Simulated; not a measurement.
## Scatterers in a linear Tl chain

Wanted: T(E), conductance and thermopower of the chain with each of a few defects.

Calculated with an electronic-structure code; DFT PBE, plane waves, PAW; relaxation of a chain's period, in the first sound run; inputs show where later runs differ.

**1. Set-up**

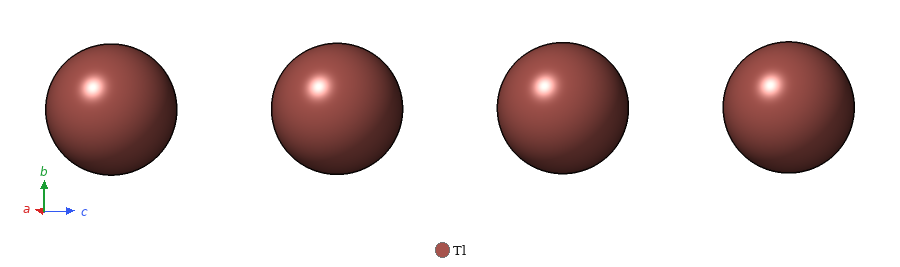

Start, viewed from the side, with the c axis across the page; thallium brown. 1×1×3 cells are drawn. Some periodic images of atoms are drawn too.

The cell holds 1 atom: 1 Tl. Its edges and angles: a = 7.500 Å, b = 7.500 Å, c = 2.697 Å, α = 90.0°, β = 90.0°, γ = 90.0°. Vacuum lies along a and b. The structure's axis is c.

**2. Relaxation of atoms and period**

Band widths follow the bond lengths, so the chain is relaxed first. The atoms and the third cell vector are free; the box across stays fixed as vacuum. Moments are seeded so that a magnetic state can form if it lies lower. A Fermi-Dirac smearing is set since the result may be a metal. The pressure printed is a third of the stress's trace over the whole box, vacuum included; only the stress along the axis is relaxed.

input.yaml reads:

```yaml
crystal:
  lattice:
    - [7.5, 0.0, 0.0]
    - [0.0, 7.5, 0.0]
    - [0.0, 0.0, 2.697]
  atoms:
    - { symbol: Tl, position: [0.5, 0.5, 0.0], spin: 0.5 }
magnetization:
  spin_polarized: true
kpoints:
  mp_grid: { grid: [1, 1, 30] }
scf:
  occupations: { method: fermi_dirac, width: 0.05 }
hamiltonian:
  xc: pbe
relax:
  cell: { fix: [a, b, alpha, beta, gamma] }
  max_steps: 60
```

Started as:

```
dft run input.yaml --threads 4 --pin off --max-ram 8192MiB --backend cpu --events-out ev --progress --plain --runs-dir out
```

Numbers of over 12 decimals in the logs are rounded to 6 here.

Output:

```text
Engine: dft, x86_64-unknown-linux-gnu
Pseudopotentials: kind: paw
Pseudopotential: Tl, paw, valence charge 13, recommended cutoff 420 eV (normal), Tl.paw
Functional definition: PBE
  parameter kappa = 0.804
  parameter beta = 0.066725
  exchange = pbe_x(kappa = kappa, mu = beta*pi^2/3)
  correlation = pbe_c(beta = beta)
Crystal: 1 atoms, lattice volume = 151.706 Å³
Basis set: ecut = 420 eV, 3017 PW (Γ), exchange–correlation on 108×108×40 points (8 copies of the dense FFT grid, shifted against one another)
Bands: 11, of which v1, the nominal top of the filled ones, is band 7 counted from 1 (6 counted from 0)
Symmetry: 16 space group operations
Space group: P4/mmm (ITA 123), of the structure as read, at distance tolerance 5.3e-5 Å
Magnetic group: BNS 123.339 (UNI 999), of the structure as read, at distance tolerance 5.3e-5 Å
k-points: 16 of 30
Non-local potential: Tl, projectors of the file, l = 0: 2, l = 1: 2, l = 2: 2, l = 3: 1
PAW form: soft (Blöchl's): semilocal exchange-correlation on the pseudo side does not see the compensation charge
PAW one-centre angular grid: Tl, 590 points (default); XC on 64 Gauss nodes
Initial density: superposition of atomic densities (neutral atoms: chi_scale 0, normalization atom)
Starting moments: Σ|m| = 0.5 μB on 1 of 1 site
Initial wavefunctions: pseudopotential atomic-orbital guess
Functional: x = pbe(κ = 0.804, μ = 0.219515), c = pbe(β = 0.066725)
iter 1 solved again at ethr=9.36e-4 eV; its pass at ethr=3.10e-3 eV (dr2=1.22e-1 eV) is discarded
SCF iter   1: F=—  HF=-11442.931929 eV  |F-HF|=—  |Δ(HF+E_count)|=         —  Δρ=9.94e-3 (↑9.94e-3 ↓8.07e-3)  dr2=1.25e-1  dr2_m=9.51e-2  M=0.102 μB ∫|m|=0.102 μB  β_m=0.30  ethr=9.36e-4  ⟨swp⟩=1.0  Hψ=2858  notcnv=0
preconditioner: auto → none  [insulator: Δε(μ)=0.121 eV  Ē_g=14.130 eV  σ=0.050 eV  W_gap=0.54  n_scr=12 (ndim 8)  ℏωp=10.9 eV  f_vac=0.605  D(μ)=1.58/eV (n_scr^D=8)  ε∞_Penn≈1.6]
SCF iter   2: F=—  HF=-11442.919199 eV  |F-HF|=—  |Δ(HF+E_count)|=   1.27e-2  Δρ=6.78e-3 (↑6.78e-3 ↓5.88e-3)  dr2=4.69e-2  dr2_m=4.85e-2  M=0.083 μB ∫|m|=0.083 μB  β_m=0.30  ethr=9.36e-4  ⟨swp⟩=2.0  Hψ=423  notcnv=0
preconditioner: auto → LDOS  [metal: Δε(μ)=0.107 eV  Ē_g=14.087 eV  σ=0.050 eV  W_gap=0.49  n_scr=12 (ndim 8)  ℏωp=10.9 eV  f_vac=0.618  D(μ)=1.46/eV (n_scr^D=8)]
spin=Collinear: LDOS preconditioning applied to the charge; magnetization (m = ρ↑ − ρ↓) channel mixes plain (no charge-response kernel on spin).
SCF iter   3: F=—  HF=-11442.912280 eV  |F-HF|=—  |Δ(HF+E_count)|=   6.92e-3  Δρ=4.47e-3 (↑3.99e-3 ↓4.47e-3)  dr2=9.67e-4  dr2_m=2.45e-2  M=0.072 μB ∫|m|=0.072 μB  β_m=0.30  ethr=3.61e-4  ⟨swp⟩=2.6  Hψ=708  notcnv=0
SCF iter   4: F=—  HF=-11442.915820 eV  |F-HF|=—  |Δ(HF+E_count)|=   3.54e-3  Δρ=3.00e-3 (↑2.96e-3 ↓3.00e-3)  dr2=1.57e-4  dr2_m=1.23e-2  M=0.065 μB ∫|m|=0.065 μB  β_m=0.30  ethr=7.44e-6  ⟨swp⟩=2.8  Hψ=780  notcnv=0  defer=8
SCF iter   5: F=—  HF=-11442.917695 eV  |F-HF|=—  |Δ(HF+E_count)|=   1.88e-3  Δρ=2.14e-3 (↑2.14e-3 ↓2.09e-3)  dr2=3.00e-5  dr2_m=6.21e-3  M=0.058 μB ∫|m|=0.058 μB  β_m=0.30  ethr=1.21e-6  ⟨swp⟩=1.9  Hψ=423  notcnv=0  defer=8
SCF iter   6: F=—  HF=-11442.918646 eV  |F-HF|=—  |Δ(HF+E_count)|=   9.51e-4  Δρ=1.51e-3 (↑1.51e-3 ↓1.50e-3)  dr2=2.02e-6  dr2_m=3.14e-3  M=0.053 μB ∫|m|=0.053 μB  β_m=0.30  ethr=2.31e-7  ⟨swp⟩=2.3  Hψ=534  notcnv=0  defer=8
SCF iter   7: F=—  HF=-11442.919148 eV  |F-HF|=—  |Δ(HF+E_count)|=   5.02e-4  Δρ=1.07e-3 (↑1.07e-3 ↓1.07e-3)  dr2=6.88e-7  dr2_m=1.59e-3  M=0.048 μB ∫|m|=0.048 μB  β_m=0.30  ethr=1.55e-8  ⟨swp⟩=2.0  Hψ=561  notcnv=0  defer=8
Mixer restart at iter 7: flushing history
spin-set hold released at iteration 7 (site moments contracting): the magnetisation degrees of freedom join the quasi-Newton model from the next iteration; the mixer history was flushed
SCF iter   8: F=—  HF=-11442.919418 eV  |F-HF|=—  |Δ(HF+E_count)|=   2.71e-4  Δρ=7.63e-4 (↑7.63e-4 ↓7.63e-4)  dr2=4.00e-7  dr2_m=8.09e-4  M=0.043 μB ∫|m|=0.044 μB  β_m=0.65  ethr=5.29e-9  ⟨swp⟩=2.0  Hψ=561  notcnv=0  defer=8
SCF iter   9: F=—  HF=-11442.919791 eV  |F-HF|=—  |Δ(HF+E_count)|=   3.73e-4  Δρ=6.56e-5 (↑6.56e-5 ↓6.45e-5)  dr2=2.76e-8  dr2_m=5.88e-6  M=0.026 μB ∫|m|=0.027 μB  β_m=0.82  ethr=3.08e-9  ⟨swp⟩=3.0  Hψ=612  notcnv=0  defer=8
SCF iter  10: F=—  HF=-11442.919827 eV  |F-HF|=—  |Δ(HF+E_count)|=   3.59e-5  Δρ=4.89e-5 (↑4.89e-5 ↓4.89e-5)  dr2=8.60e-9  dr2_m=3.32e-6  M=0.020 μB ∫|m|=0.021 μB  β_m=0.91  ethr=2.12e-10  ⟨swp⟩=5.3  Hψ=1282  notcnv=0
SCF iter  11: F=—  HF=-11442.919880 eV  |F-HF|=—  |Δ(HF+E_count)|=   5.28e-5  Δρ=5.21e-6 (↑5.21e-6 ↓4.80e-6)  dr2=8.53e-8  dr2_m=1.60e-8  M=0.001 μB ∫|m|=0.001 μB  β_m=0.87  ethr=6.61e-11  ⟨swp⟩=6.1  Hψ=1388  notcnv=0
SCF iter  12: F=—  HF=-11442.919880 eV  |F-HF|=—  |Δ(HF+E_count)|=   2.21e-7  Δρ=1.90e-6 (↑1.90e-6 ↓1.76e-6)  dr2=1.38e-8  dr2_m=7.48e-10  M=0.000 μB ∫|m|=0.000 μB  β_m=0.80  ethr=6.61e-11  ⟨swp⟩=4.2  Hψ=1098  notcnv=0
SCF iter  13: F=—  HF=-11442.919880 eV  |F-HF|=—  |Δ(HF+E_count)|=   1.02e-8  Δρ=4.47e-7 (↑4.47e-7 ↓4.01e-7)  dr2=7.23e-10  dr2_m=4.37e-11  M=0.000 μB ∫|m|=0.000 μB  β_m=0.90  ethr=6.61e-11  ⟨swp⟩=3.4  Hψ=915  notcnv=0
SCF iter  14: F=-11442.919880 eV  HF=-11442.919880 eV  |F-HF|=6.37e-11  |Δ(HF+E_count)|=   2.12e-9  Δρ=7.45e-8 (↑7.02e-8 ↓7.45e-8)  dr2=3.14e-11  dr2_m=4.43e-13  M=0.000 μB ∫|m|=0.000 μB  ethr=5.56e-12  ⟨swp⟩=2.8  Hψ=726  notcnv=0
WARN: the starting moments were not kept: the SCF closed with an absolute magnetisation of 7.9e-6 μB, where they sum to 0.5 μB in size (1 site). That is at most 0.1 of that sum. Measured as dr2_m measures the in/out step, that magnetisation stands 3.2e-12 eV from none, at or under the dr2_threshold of 1.0e-7 eV: it is no larger than a step whose dr2_m would equal this threshold. The system may hold no moment; this SC [...]
SCF 1 converged in 14 iterations: F = -11442.919880 eV  dr2 = 3.14e-11
  greatest PAW one-centre occupation: 0.964 electrons in one spin orbital (limit 2), on the Tl atom at site 0 (counted from 0), in its partial waves of l = 2
relax step   1: F+E_penalty+E_count = -11442.91988046 eV  Δ(F+E_penalty+E_count) = +0.000e0 eV  max|allowed force component| = 0.000e0 eV/Å  Δτ_max = 0.0000 Å  P = +1.331 GPa  Ω = 151.706 Å³  fix = [a, b, alpha, beta, gamma]  reactions: a +0.220, b +0.220 GPa  (14 SCF iters, dr2 threshold 1.00e-7 eV, accepted)
Crystal: 1 atoms, lattice volume = 159.145 Å³
Basis set: ecut = 420 eV, 3129 PW (Γ), exchange–correlation on 108×108×40 points (8 copies of the dense FFT grid, shifted against one another)
[...]
iter 8 did not close the SCF: its close was put off for a magnetic moment that had not settled (scf_convergence_deferred on its scf_iter line)
SCF iter   8: F=-11443.101378 eV  HF=-11443.101378 eV  |F-HF|=3.72e-9  |Δ(HF+E_count)|=   3.93e-8  Δρ=7.11e-7 (↑7.11e-7 ↓7.03e-7)  dr2=3.34e-12  dr2_m=7.63e-10  M=-0.005 μB ∫|m|=0.005 μB  β_m=0.81  ethr=1.00e-12  ⟨swp⟩=1.0  Hψ=1268  notcnv=0
iter 9 did not close the SCF: its close was put off for a magnetic moment that had not settled (scf_convergence_deferred on its scf_iter line)
SCF iter   9: F=-11443.101378 eV  HF=-11443.101378 eV  |F-HF|=1.56e-10  |Δ(HF+E_count)|=   1.50e-7  Δρ=1.49e-7 (↑1.49e-7 ↓1.40e-7)  dr2=9.69e-13  dr2_m=3.15e-11  M=-0.001 μB ∫|m|=0.001 μB  β_m=0.92  ethr=1.00e-12  ⟨swp⟩=1.0  Hψ=1534  notcnv=0
SCF iter  10: F=-11443.101378 eV  HF=-11443.101378 eV  |F-HF|=3.64e-12  |Δ(HF+E_count)|=   6.47e-9  Δρ=5.73e-9 (↑5.73e-9 ↓4.77e-9)  dr2=4.14e-14  dr2_m=3.66e-14  M=-0.000 μB ∫|m|=0.000 μB  ethr=1.00e-12  ⟨swp⟩=1.0  Hψ=1309  notcnv=0
the starting moments were not kept: the SCF closed with an absolute magnetisation of 1.2e-5 μB, where they sum to 0.5 μB in size (1 site). That is at most 0.1 of that sum. Measured as dr2_m measures the in/out step, that magnetisation stands 7.1e-12 eV from none, at or under the dr2_threshold of 1.0e-7 eV: it is no larger than a step whose dr2_m would equal this threshold.
SCF 3 converged in 10 iterations: F = -11443.101378 eV  dr2 = 4.14e-14
relax step   3: F+E_penalty+E_count = -11443.10137834 eV  Δ(F+E_penalty+E_count) = -6.404e-2 eV  max|allowed force component| = 0.000e0 eV/Å  Δτ_max = 0.0000 Å  P = +0.328 GPa  Ω = 166.540 Å³  energy of the carried Pulay correction = -9.188e-4 eV  fix = [a, b, alpha, beta, gamma]  reactions: a +0.183, b +0.183 GPa  (10 SCF iters, dr2 threshold 1.00e-7 eV, accepted)
[...]
relax step   4: F+E_penalty+E_count = -11443.10792073 eV  Δ(F+E_penalty+E_count) = -6.542e-3 eV  max|allowed force component| = 0.000e0 eV/Å  Δτ_max = 0.0000 Å  P = +0.155 GPa  Ω = 169.654 Å³  energy of the carried Pulay correction = -1.098e-3 eV  fix = [a, b, alpha, beta, gamma]  reactions: a +0.182, b +0.182 GPa  (10 SCF iters, dr2 threshold 1.00e-7 eV, accepted)
[...]
relax step   5: F+E_penalty+E_count = -11443.10812207 eV  Δ(F+E_penalty+E_count) = -2.013e-4 eV  max|allowed force component| = 0.000e0 eV/Å  Δτ_max = 0.0000 Å  P = +0.129 GPa  Ω = 170.263 Å³  energy of the carried Pulay correction = -1.133e-3 eV  fix = [a, b, alpha, beta, gamma]  reactions: a +0.181, b +0.181 GPa  (9 SCF iters, dr2 threshold 2.57e-8 eV, accepted)
Basis set: ecut = 420 eV, 3339 PW (Γ), exchange–correlation on 108×108×48 points (8 copies of the dense FFT grid, shifted against one another)
Initial wavefunctions: pseudopotential atomic-orbital guess (no wavefunctions were taken with the density)
iter 1 solved again at ethr=9.86e-8 eV; its pass at ethr=3.10e-3 eV (dr2=1.28e-5 eV) is discarded
SCF iter   1: F=—  HF=-11443.109068 eV  |F-HF|=—  |Δ(HF+E_count)|=         —  Δρ=2.59e-5 (↑2.59e-5 ↓2.59e-5)  dr2=4.70e-7  dr2_m=8.29e-13  M=-0.000 μB ∫|m|=0.000 μB  β_m=0.30  ethr=9.86e-8  ⟨swp⟩=3.4  Hψ=3224  notcnv=0
preconditioner: auto → none  [insulator: Δε(μ)=0.112 eV  Ē_g=13.364 eV  σ=0.050 eV  W_gap=0.51  n_scr=12 (ndim 8)  ℏωp=10.3 eV  f_vac=0.636  D(μ)=2.60/eV (n_scr^D=8)  ε∞_Penn≈1.6]
SCF iter   2: F=—  HF=-11443.109068 eV  |F-HF|=—  |Δ(HF+E_count)|=   7.17e-8  Δρ=1.81e-5 (↑1.81e-5 ↓1.81e-5)  dr2=2.17e-7  dr2_m=8.69e-13  M=-0.000 μB ∫|m|=0.000 μB  β_m=0.59  ethr=3.61e-9  ⟨swp⟩=2.0  Hψ=414  notcnv=0
SCF iter   3: F=—  HF=-11443.109077 eV  |F-HF|=—  |Δ(HF+E_count)|=   8.55e-6  Δρ=1.92e-6 (↑1.92e-6 ↓1.92e-6)  dr2=6.20e-9  dr2_m=9.62e-13  M=-0.000 μB ∫|m|=0.000 μB  β_m=0.56  ethr=1.67e-9  ⟨swp⟩=2.0  Hψ=576  notcnv=0
SCF iter   4: F=—  HF=-11443.109077 eV  |F-HF|=—  |Δ(HF+E_count)|=   9.01e-8  Δρ=3.42e-7 (↑3.42e-7 ↓3.36e-7)  dr2=3.20e-10  dr2_m=1.02e-12  M=-0.000 μB ∫|m|=0.000 μB  β_m=0.78  ethr=4.77e-11  ⟨swp⟩=2.0  Hψ=576  notcnv=0
SCF iter   5: F=—  HF=-11443.109086 eV  |F-HF|=—  |Δ(HF+E_count)|=   9.75e-6  Δρ=8.15e-8 (↑6.05e-8 ↓8.15e-8)  dr2=1.40e-10  dr2_m=1.14e-12  M=-0.000 μB ∫|m|=0.000 μB  β_m=0.59  ethr=2.46e-12  ⟨swp⟩=3.2  Hψ=652  notcnv=0
SCF iter   6: F=—  HF=-11443.109086 eV  |F-HF|=—  |Δ(HF+E_count)|=   1.08e-9  Δρ=5.62e-8 (↑3.88e-8 ↓5.62e-8)  dr2=4.40e-11  dr2_m=1.17e-12  M=-0.000 μB ∫|m|=0.000 μB  β_m=0.80  ethr=1.07e-12  ⟨swp⟩=1.6  Hψ=385  notcnv=0
SCF iter   7: F=-11443.109086 eV  HF=-11443.109086 eV  |F-HF|=3.64e-12  |Δ(HF+E_count)|=  7.89e-10  Δρ=3.02e-8 (↑3.02e-8 ↓2.88e-8)  dr2=1.96e-13  dr2_m=1.32e-12  M=-0.000 μB ∫|m|=0.000 μB  ethr=1.00e-12  ⟨swp⟩=4.0  Hψ=1482  notcnv=0
the starting moments were not kept: the SCF closed with an absolute magnetisation of 1.1e-4 μB, where they sum to 0.5 μB in size (1 site). That is at most 0.1 of that sum.
SCF 6 converged in 7 iterations: F = -11443.109086 eV  dr2 = 1.96e-13
relax step   6: F+E_penalty+E_count = -11443.10908641 eV  Δ(F+E_penalty+E_count) = -9.643e-4 eV  max|allowed force component| = 0.000e0 eV/Å  Δτ_max = 0.0000 Å  P = +0.133 GPa  Ω = 170.263 Å³  fix = [a, b, alpha, beta, gamma]  reactions: a +0.179, b +0.179 GPa  stress off target by 3.99e-2 GPa on what of the cell is left free  SCF on the basis re-selected at this cell (its energy is not comparable with the rows above)  (7 SCF iters)
basis re-selected at this cell: Δ(F+E_penalty+E_count) = -9.643e-4 eV, ΔP = +0.004 GPa vs the last step (what re-selecting the basis moved, of the pressure what is left beyond the Pulay correction that the steps carried, after the strain that the cell walked since its last selection, with what the two solves' SCF thresholds leave and, on support functions, any second-order correction that the steps lacked; it is no measure of the basis error at this ecutwfc). The dense FFT grid was sized anew with the basis: this SCF ran on 54×54×24 points, the steps before it on 54×54×20, so part of this shift can come from that change (see relax.cell in the input reference). [rest of the remark cut]
SCF converged after 7 iterations
Magnetization: -0.0001 μB (6.4999 up, 6.5001 down)
Absolute magnetization: 0.0001 μB (∫|ρ↑−ρ↓|, with the PAW one-centre terms)
Spin contamination: 0.0000 ħ² per cell (⟨S²⟩ above its minimum at these occupations)
Per-site moments (μB) at R_I (Å): [(-2.6168706353021064e-5, 1.248597)]
Free energy (F): -11443.109086 eV
Harris-Foulkes:  -11443.109086 eV  (|F-HF|=3.64e-12)
Internal energy: -11443.087531 eV  (E = F + TS)
E sigma→0 (E₀):  -11443.098309 eV
Entropy (-TS):   -0.021555 eV (-21.555 meV/atom)
Fermi energy:    -0.719831 eV
--- Per-component energies (eV) ---
  E_band       = -142.399859
  E_kinetic    = 332.446444
  E_local      = -2184.597159  (includes V_loc(G=0)·N_el)
  E_nonlocal   = 317.122705
  E_hartree    = 902.434420
  E_xc         = -229.649280
  E_vxc        = -140.487076  (∫ρ·V_xc dr)
  E_paw        = -10163.503138  (= ΣΔE_a)
  E_vpaw       = -271.753665  (= ΣTr[D̂ρ^β])
  E_aug_tail   = 0.000033  (compensation charges beyond the density's cutoff)
  E_ewald      = -417.341556
  E_smearing   = -0.021555  (= −TS)
  E_closure    = -0.000000  (closes the sum)
  Σ components = -11443.109086   (vs F -11443.109086, Δ=0.00e0)
--- Forces (eV/Å), atoms counted from 1 ---
  atom   1  Tl     0.00000000    -0.00000000     0.00000000
  max |Σ_I F_I| component: 1.89e-29 eV/Å
--- Stress (GPa, compression-positive) ---
        0.179318       0.000000      -0.000000
        0.000000       0.179318       0.000000
       -0.000000       0.000000       0.039861
  P = ⅓ Tr σ = 0.1328 GPa (1.328 kbar)
--- Relaxed structure (5 steps of the walk, 5 accepted, 1 SCFs on fresh bases) ---
  F+E_penalty+E_count = -11443.10908641 eV   max|allowed force component| = 0.000e0 eV/Å   (the final SCF, on the basis selected at the relaxed cell)
  cell:  # Å, volume = 170.2632 Å³
    - [7.5, 0, 0]
    - [0, 7.5, 0]
    - [0, 0, 3.026901]
  atoms:
    - { symbol: Tl, position: [0.5, 0.5, 0.0] }
```

The job ended after 17 s (4 threads of Intel Xeon Platinum 8259CL at 2.50GHz (Skylake/Cascade Lake), shared host; peak memory 0.5 GiB; 48 s of CPU time).

Step by step:

| step | energy less that of the first step (eV) | largest force component (eV/Å) | pressure (GPa) | volume (Å³) |
| --- | --- | --- | --- | --- |
| 1 | 0.0000 | 0.0000 | 1.33 | 151.71 |
| 2 | -0.1175 | 0.0000 | 0.83 | 159.14 |
| 3 | -0.1815 | 0.0000 | 0.33 | 166.54 |
| 4 | -0.1880 | 0.0000 | 0.15 | 169.65 |
| 5 | -0.1882 | 0.0000 | 0.13 | 170.26 |
| 6* | -0.1892 | 0.0000 | 0.13 | 170.26 |

Relaxation steps marked * repeat the geometry before them on a plane-wave basis chosen anew for their cell, so energy and pressure can jump there.

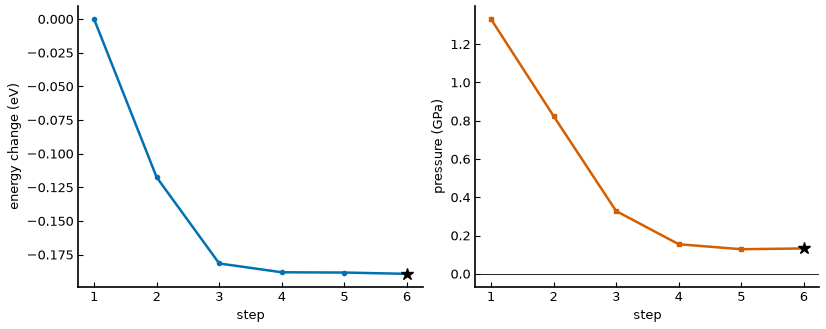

Energy and pressure along the relaxation. Stars mark steps on a basis chosen anew.

```
cell as run  before  after   change
      c (Å)   2.697  3.027  +12.2 %
```

Final coordinates:

```
Tl
1.0
     7.50000    0.00000    0.00000
     0.00000    7.50000    0.00000
     0.00000    0.00000    3.02690
Tl
1
Direct
  0.50000 0.50000 0.00000
```

This step gave:

```
energy at zero smearing    : -11443.0983 eV
cell length along the wire : 3.027 Å
```

The cell's length comes to 3.027 Å with no moment. That is +12 % against the start, more than a small adjustment.

The cell grew by 12.2 % in its periodic edges.

(Part 1 of 6 ends here.)

[Logs are printed without paths, hosts, clocks, repeated set-up lines and the standing remarks that a program may print on its own settings, such as how far it seeks lower states.]

[Hosts, paths, dates, database ids (printed as entryN), source tags and the programs' standing remarks are cut or masked in the printed files.]
